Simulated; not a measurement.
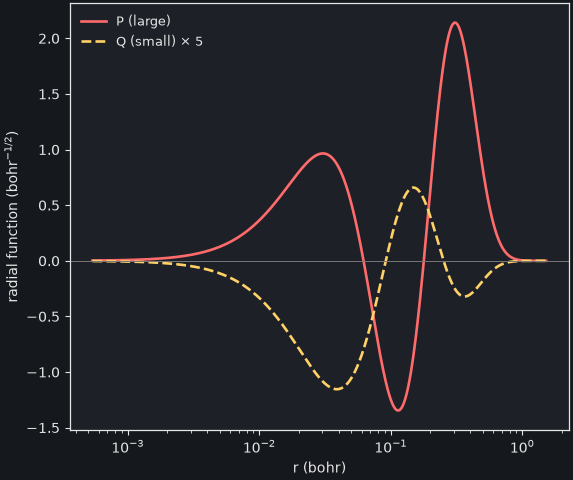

The neptunium ion Np⁵⁴⁺ in the configuration [Kr] 4d3 (4d3/2: 3). Computed with the in-house radial solver: Dirac Kohn-Sham, LDA (Slater exchange, Perdew-Wang correlation), spin-unpolarised, spherical densities, finite nucleus.

The plot shows the large and small radial components of one occupied spinor.

### Which spinor (n, l, j) is it?

It is 4p3/2. The spinor has κ = −2: the large component has l = 1 and 2 radial nodes (r = 0.0620 and 0.178 bohr), the small one has l = 2. The small component carries 0.42 % of the norm; ⟨r⟩ = 0.310 bohr and the eigenvalue is −3457 eV. The nodes of P give n − l − 1 and its extent picks the shell; Q has as many nodes as P for κ < 0 and one more for κ > 0.

Run time: the run behind this took 0.14 s of wall time on one thread (processor not recorded).
